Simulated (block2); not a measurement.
# BrF (bromine fluoride) at DMRG/STO-6G

Aim: the energy change on altering one bond length of BrF (bromine fluoride) at DMRG/STO-6G, from 2 runs. 

The calculation is run with block2 0.5.4.

3 further runs of the same task are left out: 3 set aside as unsound or not needed.

### Step 1. Starting point

BrF: 2 atoms, total charge 0, spin state singlet. As SMILES, `FBr`. The coordinates come from a GFN2-xTB relaxation.

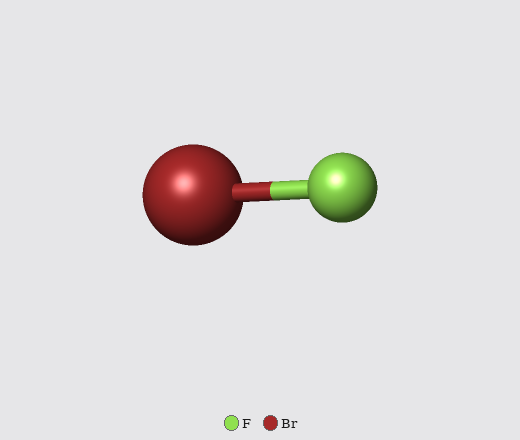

The structure, seen from a chosen angle (fluorine green, bromine red).

### Step 2. A single-point energy at DMRG/STO-6G

The input, job.py:

```python
import numpy as np
from pyscf import cc, dft, gto, mcscf, mp, scf
from pyblock2._pyscf.ao2mo import integrals as itg
from pyblock2.driver.core import DMRGDriver, SymmetryTypes

geom = """
F      0.00000000     0.00000000     0.00000000
Br     0.00000000     0.00000000     3.40139364
"""
mol = gto.M(
    atom=geom,
    basis="sto-6g",
    unit="bohr",
    verbose=4,
)
print("nao                     : %d" % (mol.nao))
mf = scf.RHF(mol)
mf.conv_tol = 1e-10
mf.max_cycle = 200
mf.kernel()
if not mf.converged:
    mf = mf.newton().run(mf.mo_coeff, mf.mo_occ)
print("E(SCF)                  : %.10f" % (mf.e_tot))
# MP2, CCSD and CCSD(T) with the same frozen core
ref = mf
pt = mp.MP2(ref, frozen=10).run()
mycc = cc.CCSD(ref, frozen=10)
mycc.max_cycle = 150
mycc.kernel()
print(f"MP2 total energy        : {pt.e_tot:.10f}")
if mycc.converged:
    print("E(CCSD)                 : %.10f" % (mycc.e_tot))
    print("E(CCSD(T))              : %.10f" % (mycc.e_tot + mycc.ccsd_t()))
    print(f"T1                      : {mycc.get_t1_diagnostic():.4f}")
# a few density functionals on the same geometry and basis
ks = dft.RKS(mol, xc="pbe").set(conv_tol=1e-9, verbose=3).run()
if ks.converged:
    print("E(PBE)                  : %.8f" % (ks.e_tot))
ks = dft.RKS(mol, xc="tpss").set(conv_tol=1e-9, verbose=3).run()
if ks.converged:
    print(f"E(TPSS)                 : {ks.e_tot:.8f}")
ks = dft.RKS(mol, xc="b3lyp").set(conv_tol=1e-9, verbose=3).run()
if ks.converged:
    print(f"E(B3LYP)                : {ks.e_tot:.8f}")
ks = dft.RKS(mol, xc="camb3lyp").set(conv_tol=1e-9, verbose=3).run()
if ks.converged:
    print("E(CAM-B3LYP)            : %.8f" % (ks.e_tot))
# rotate to MP2 natural orbitals
occ_no, mo = mcscf.addons.make_natural_orbitals(mp.MP2(mf, frozen=10).run())
mf.mo_coeff = mo
ncas, n_elec, spin, ecore, h1e, g2e, orb_sym = itg.get_rhf_integrals(mf, ncore=10, ncas=13, pg_symm=False, g2e_symm=1)
dmrg = DMRGDriver(scratch="./tmp", symm_type=SymmetryTypes.SU2, stack_mem=1500 << 20, n_threads=1)
# orbital ordering
idx = dmrg.orbital_reordering(h1e, g2e, method="gaopt")
print("orbital order:", idx.tolist())
h1e = h1e[np.ix_(idx, idx)]
g2e = g2e[np.ix_(idx, idx, idx, idx)]
orb_sym = np.array(orb_sym)[idx]
dmrg.initialize_system(n_sites=ncas, n_elec=n_elec, spin=spin, orb_sym=orb_sym)
mpo = dmrg.get_qc_mpo(h1e=h1e, g2e=g2e, ecore=ecore, iprint=1)
occs = np.array([1.9] * 12 + [0.1] * 1)[idx]
psi = dmrg.get_random_mps(tag="GS", bond_dim=50, nroots=1, occs=occs)
bond_dims = [50] * 4 + [75] * 2 + [100] * 3
noises = [0.0001] * 4 + [0.0001] * 2 + [1e-05] * 3 + [0]
thrds = [1e-07] * 9
e = dmrg.dmrg(mpo, psi, n_sweeps=15, tol=1e-07, bond_dims=bond_dims, noises=noises, thrds=thrds, iprint=1)
ms, dws, es = dmrg.get_dmrg_results()
print("DW                      : %.3e" % (dws[-1]))
print("total energy            : %.10f" % (e))
dm1 = dmrg.get_1pdm(psi)
print("occupation numbers      :", np.round(np.linalg.eigvalsh(dm1)[::-1], 5).tolist())
c_act = mf.mo_coeff[:, 10:23][:, idx]
dm_ao = c_act @ dm1 @ c_act.T + 2 * mf.mo_coeff[:, :10] @ mf.mo_coeff[:, :10].T
print("dipole moment (debye)   :", np.round(scf.hf.dip_moment(mol, dm_ao, verbose=0), 4).tolist())
print("max block entropy       : %.4f" % (max(dmrg.get_bipartite_entanglement(psi))))
# FCI check
ci = mcscf.CASCI(mf, 13, (12, 12))
ci.fix_spin_(ss=0)
ci.fcisolver.conv_tol = 1e-10
ci.fcisolver.max_cycle = 200
ci.kernel()
print("FCI energy              : %.10f" % (ci.e_tot))
```

Launch:

```sh
$ python job.py
```

Standard output:

```text
[INPUT] verbose = 4
[INPUT] num. atoms = 2
[INPUT] num. electrons = 44
[INPUT] charge = 0
[INPUT] spin (= nelec alpha-beta = 2S) = 0
[INPUT] symmetry False subgroup None
[INPUT] Mole.unit = bohr
[INPUT] Symbol           X                Y                Z      unit          X                Y                Z       unit  Magmom
[INPUT]  1 F      0.000000000000   0.000000000000   0.000000000000 AA    0.000000000000   0.000000000000   0.000000000000 Bohr   0.0
[INPUT]  2 Br     0.000000000000   0.000000000000   1.799939999656 AA    0.000000000000   0.000000000000   3.401393640000 Bohr   0.0

nuclear repulsion = 92.6090988986503
number of shells = 11
number of NR pGTOs = 138
number of NR cGTOs = 23
basis = sto-6g
ecp = {}
CPU time:         0.42
nao                     : 23

[... 33 lines left out ...]
converged SCF energy = -2658.52835584032
[... 23 lines left out ...]
Init t2, MP2 energy = -2658.5611781083  E_corr(MP2) -0.0328222679867755
[... 10 lines left out ...]
CCSD converged
[... 1 line left out ...]
MP2 total energy        : -2658.5611781079
[... 13 lines left out ...]
converged SCF energy = -2659.76444097208
[... 10 lines left out ...]
converged SCF energy = -2660.27087025182
[... 10 lines left out ...]
converged SCF energy = -2660.27093941844
[... 10 lines left out ...]
converged SCF energy = -2660.33376052381
[... 11 lines left out ...]
integral symmetrize error =  0.0
integral cutoff error =  1.873793188205865e-20
[... 48 lines left out ...]
Sweep =    9 | Direction = backward | Bond dimension =  100 | Noise =  0.00e+00 | Dav threshold =  1.00e-08
Time elapsed =      0.965 | E =   -2658.5792838367 | DE = -4.82e-09 | DW = 1.05096e-20

DW                      : 1.051e-20
total energy            : -2658.5792838367
occupation numbers      : [2.0, 2.0, 2.0, 2.0, 2.0, 1.99983, 1.99983, 1.9996, 1.99883, 1.998, 1.998, 1.90239, 0.10352]
dipole moment (debye)   : [0.0, -0.0, -0.0659]
max block entropy       : 0.2110

******** <class 'pyscf.mcscf.casci.CASCI'> ********
CAS (12e+12e, 13o), ncore = 10, nvir = 0
natorb = False
canonicalization = True
sorting_mo_energy = False
max_memory 1800 MB (current use 275 MB)
******** <class 'pyscf.fci.addons.SpinPenaltyFCISolver'> ********
max. cycles = 200
conv_tol = 1e-10
davidson only = True
linear dependence = 1e-12
level shift = 0.001
max iter space = 12
max_memory 1800 MB
nroots = 1
pspace_size = 400
spin = None
Density matrix diagonal elements [1.99999999 1.99999999 1.99999919 1.99999919 1.99999746 1.99980018
 1.99980018 1.99802624 1.99802624 1.99951811 1.99817821 1.90228753
 0.1043675 ]
CASCI converged
CASCI E = -2658.57928385019  E(CI) = -208.806271846021  S^2 = 0.0000000
FCI energy              : -2658.5792838502
```

Wall time 11 s (1 thread of Arm Neoverse V2, shared host); peak memory 0.26 GiB.

### Step 3. The distorted shape: a single-point energy at DMRG/STO-6G

The input, run_dmrg.py:

```python
import numpy as np
from pyscf import cc, dft, gto, mcscf, mp, scf
from pyblock2._pyscf.ao2mo import integrals as itg
from pyblock2.driver.core import DMRGDriver, SymmetryTypes
from scipy.stats import linregress

geom = """
F      0.00000000     0.00000000    -1.70067792
Br     0.00000000     0.00000000     3.40139364
"""
mol = gto.M(
    atom=geom,
    basis="sto-6g",
    unit="bohr",
    verbose=4,
    max_memory=2000,
)
print("basis functions                = %d" % (mol.nao))
mf = scf.RHF(mol)
mf.conv_tol = 1e-10
mf.max_cycle = 200
mf.kernel()
if not mf.converged:
    mf = mf.newton().run(mf.mo_coeff, mf.mo_occ)
print(f"E(SCF)                         = {mf.e_tot:.10f}")
ref = mf
pt = mp.MP2(ref, frozen=10).run()
mycc = cc.CCSD(ref, frozen=10)
mycc.max_cycle = 150
mycc.kernel()
print("MP2 total energy               = %.10f" % (pt.e_tot))
if mycc.converged:
    print("CCSD total energy              = %.10f" % (mycc.e_tot))
    print("CCSD(T) total energy           = %.10f" % (mycc.e_tot + mycc.ccsd_t()))
    print("T1 diagnostic                  = %.4f" % (mycc.get_t1_diagnostic()))
ks = dft.RKS(mol, xc="pbe").set(conv_tol=1e-9, verbose=3).run()
if ks.converged:
    print("E(PBE)                         = %.8f" % (ks.e_tot))
ks = dft.RKS(mol, xc="tpss").set(conv_tol=1e-9, verbose=3).run()
if ks.converged:
    print("E(TPSS)                        = %.8f" % (ks.e_tot))
ks = dft.RKS(mol, xc="b3lyp").set(conv_tol=1e-9, verbose=3).run()
if ks.converged:
    print(f"E(B3LYP)                       = {ks.e_tot:.8f}")
ks = dft.RKS(mol, xc="camb3lyp").set(conv_tol=1e-9, verbose=3).run()
if ks.converged:
    print(f"E(CAM-B3LYP)                   = {ks.e_tot:.8f}")
occ_no, mo = mcscf.addons.make_natural_orbitals(mp.MP2(mf, frozen=10).run())
mf.mo_coeff = mo
ncas, n_elec, spin, ecore, h1e, g2e, orb_sym = itg.get_rhf_integrals(mf, ncore=10, ncas=13, pg_symm=False, g2e_symm=1)
dmrg = DMRGDriver(scratch="./tmp", symm_type=SymmetryTypes.SU2, stack_mem=1500 << 20, n_threads=1)
idx = dmrg.orbital_reordering(h1e, g2e, method="fiedler")
print("orbital order:", idx.tolist())
h1e = h1e[np.ix_(idx, idx)]
g2e = g2e[np.ix_(idx, idx, idx, idx)]
orb_sym = np.array(orb_sym)[idx]
dmrg.initialize_system(n_sites=ncas, n_elec=n_elec, spin=spin, orb_sym=orb_sym)
mpo = dmrg.get_qc_mpo(h1e=h1e, g2e=g2e, ecore=ecore, iprint=1)
occs = np.array([1.8] * 12 + [0.2] * 1)[idx]
psi = dmrg.get_random_mps(tag="GS", bond_dim=75, nroots=1, occs=occs)
bond_dims = [75] * 4 + [112] * 4 + [150] * 2
noises = [0.0001] * 4 + [0.0001] * 4 + [1e-05] * 2 + [0]
thrds = [1e-09] * 10
e = dmrg.dmrg(mpo, psi, n_sweeps=16, tol=1e-07, bond_dims=bond_dims, noises=noises, thrds=thrds, iprint=2)
ms, dws, es = dmrg.get_dmrg_results()
print("max discarded weight           = %.3e" % (dws[-1]))
print(f"E(final)                       = {e:.10f}")
psi = dmrg.adjust_mps(psi, dot=2)[0]
back = [135, 112, 90, 67]
dmrg.dmrg(mpo, psi, n_sweeps=4 * len(back), tol=0, bond_dims=[m for m in back for _ in range(4)], noises=[0] * (4 * len(back)), thrds=[1e-9] * (4 * len(back)), iprint=1)
ms, dws, es = dmrg.get_dmrg_results()
ms, dws, es = ms[3::4], dws[3::4], np.array(es)[3::4, 0]
fit = linregress(dws, es)
print("M values                       =", np.round(ms, 1).tolist())
print("DW(M)                          =", np.round(dws, 12).tolist())
print("energies at each M             =", np.round(es, 9).tolist())
print(f"extrapolated energy            = {fit.intercept:.8f}")
print("error estimate                 = %.3e" % (abs(fit.intercept - es.min()) / 5))
ci = mcscf.CASCI(mf, 13, (12, 12))
ci.fix_spin_(ss=0)
ci.fcisolver.conv_tol = 1e-10
ci.fcisolver.max_cycle = 200
ci.kernel()
print(f"FCI energy                     = {ci.e_tot:.10f}")
```

Launch:

```sh
$ python run_dmrg.py
```

Standard output:

```text
[INPUT] verbose = 4
[INPUT] num. atoms = 2
[INPUT] num. electrons = 44
[INPUT] charge = 0
[INPUT] spin (= nelec alpha-beta = 2S) = 0
[INPUT] symmetry False subgroup None
[INPUT] Mole.unit = bohr
[INPUT] Symbol           X                Y                Z      unit          X                Y                Z       unit  Magmom
[INPUT]  1 F      0.000000000000   0.000000000000  -0.899959998379 AA    0.000000000000   0.000000000000  -1.700677920000 Bohr   0.0
[INPUT]  2 Br     0.000000000000   0.000000000000   1.799939999656 AA    0.000000000000   0.000000000000   3.401393640000 Bohr   0.0

nuclear repulsion = 61.7396279718193
number of shells = 11
number of NR pGTOs = 138
number of NR cGTOs = 23
basis = sto-6g
ecp = {}
CPU time:         0.68
basis functions                = 23

[... 74 lines left out ...]
CCSD converged
[... 145 lines left out ...]
 --> Site =    5-   6 .. Mmps =   17 Ndav =  13 E =  -2658.5242077670 Error = 2.68e-23 FLOPS = 7.83e+08 Tdav = 0.00 T = 0.02
[... 67 lines left out ...]
 <-- Site =    1-   2 .. Mmps =   14 Ndav =   1 E =  -2658.5242913293 Error = 7.55e-21 FLOPS = 1.90e+08 Tdav = 0.00 T = 0.01
[... 76 lines left out ...]
 <-- Site =    8-   9 .. Mmps =   11 Ndav =   1 E =  -2658.5242986960 Error = 2.73e-27 FLOPS = 3.34e+08 Tdav = 0.00 T = 0.01
[... 67 lines left out ...]
 --> Site =    8-   9 .. Mmps =    7 Ndav =   1 E =  -2658.5243007122 Error = 5.32e-27 FLOPS = 1.57e+08 Tdav = 0.00 T = 0.01
[... 60 lines left out ...]
 <-- Site =    5-   6 .. Mmps =    9 Ndav =   1 E =  -2658.5243010716 Error = 2.08e-21 FLOPS = 3.49e+08 Tdav = 0.00 T = 0.02
 <-- Site =    4-   5 .. Mmps =    9 Ndav =   1 E =  -2658.5243010716 Error = 4.39e-24 FLOPS = 2.72e+08 Tdav = 0.00 T = 0.01
 <-- Site =    3-   4 .. Mmps =    8 Ndav =   1 E =  -2658.5243010716 Error = 9.12e-21 FLOPS = 1.78e+08 Tdav = 0.00 T = 0.01
 <-- Site =    2-   3 .. Mmps =    7 Ndav =   1 E =  -2658.5243010716 Error = 9.46e-21 FLOPS = 1.04e+08 Tdav = 0.00 T = 0.01
 <-- Site =    1-   2 .. Mmps =    5 Ndav =   2 E =  -2658.5243011451 Error = 1.53e-21 FLOPS = 6.21e+07 Tdav = 0.00 T = 0.00
 <-- Site =    0-   1 .. Mmps =    5 Ndav =   1 E =  -2658.5243011451 Error = 3.32e-21 FLOPS = 5.86e+06 Tdav = 0.00 T = 0.00
[... 9 lines left out ...]
E(final)                       = -2658.5243011451
[... 46 lines left out ...]
Sweep =   15 | Direction = backward | Bond dimension =   67 | Noise =  0.00e+00 | Dav threshold =  1.00e-09
Time elapsed =      1.304 | E =   -2658.5243017224 | DE = 0.00e+00 | DW = 8.62459e-21

M values                       = [135, 112, 90, 67]
DW(M)                          = [0.0, 0.0, 0.0, 0.0]
energies at each M             = [-2658.52430152, -2658.524301663, -2658.524301714, -2658.524301722]
extrapolated energy            = -2658.52430172
error estimate                 = 9.511e-10

******** <class 'pyscf.mcscf.casci.CASCI'> ********
CAS (12e+12e, 13o), ncore = 10, nvir = 0
natorb = False
canonicalization = True
sorting_mo_energy = False
max_memory 2000 MB (current use 294 MB)
******** <class 'pyscf.fci.addons.SpinPenaltyFCISolver'> ********
max. cycles = 200
conv_tol = 1e-10
davidson only = True
linear dependence = 1e-12
level shift = 0.001
max iter space = 12
max_memory 2000 MB
nroots = 1
pspace_size = 400
spin = None
Density matrix diagonal elements [2.         2.         1.99999994 1.99999994 1.99999989 1.99801744
 1.99801933 1.99670653 1.99670751 1.99962285 1.9985728  1.286612
 0.72574177]
CASCI converged
CASCI E = -2658.52430177363  E(CI) = -197.088044861026  S^2 = 0.0000000
FCI energy                     = -2658.5243017736
```

Wall time 17 s (1 thread of Arm Neoverse V2, shared host); peak memory 0.28 GiB.

### Step 4. Outcome

At DMRG/STO-6G, 10 core orbitals frozen:

| quantity | value |
| --- | --- |
| run 1, DMRG/STO-6G: total energy | -2658.57928 Eh |
| run 1, DMRG/STO-6G: dipole moment (of the density that the program reports) | 0.07 D |
| run 1, DMRG/STO-6G: T1 diagnostic of the CCSD step | 0.005 |
| distorted shape: total energy | -2658.52430 Eh |
| distorted shape: T1 diagnostic of the CCSD step | 0.007 |
| energy change with the F1–Br2 bond stretched from 1.800 to 2.700 Å | 1.496 eV |

What this shows: With the F1–Br2 bond stretched from 1.800 to 2.700 Å the energy rises by 1.50 eV (144 kJ/mol). The first shape isn't relaxed at this level, so the change isn't measured from a minimum. The minimal basis adds a large error of its own.
